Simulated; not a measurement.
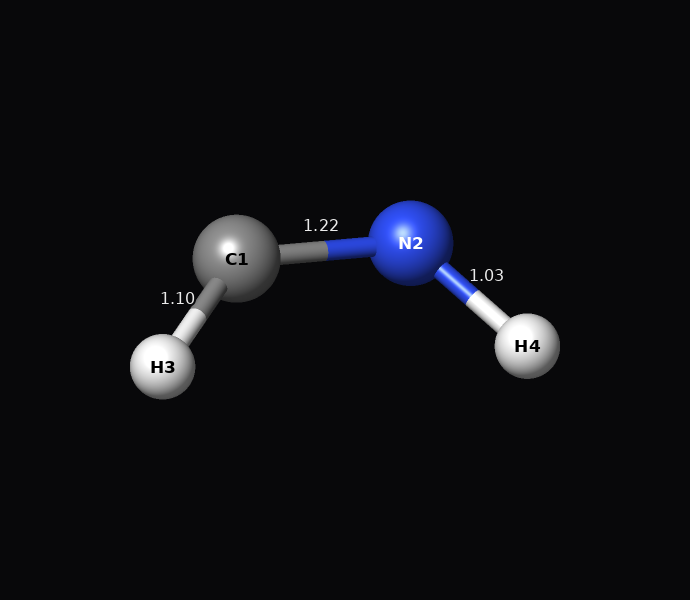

Bond lengths are marked in Å; every bond is drawn as one stick. The species is neutral and a spin doublet. Computed geometry: PBE0-D4/def2-TZVP optimisation. No frequency run is at hand to confirm it as a minimum.

> Assign a bond order to each marked bond.

C1–N2 double; C1–H3 single; N2–H4 single. This is one Lewis structure.

> Give the structure as SMILES.

[H]/[C]=N\[H]

The PBE0-D4/def2-TZVP relaxation behind this (4 atoms in its input) needed 4.5 s of wall time on 2 threads of Arm Neoverse V2. The host was shared, so the time is rough. The program was a development build.
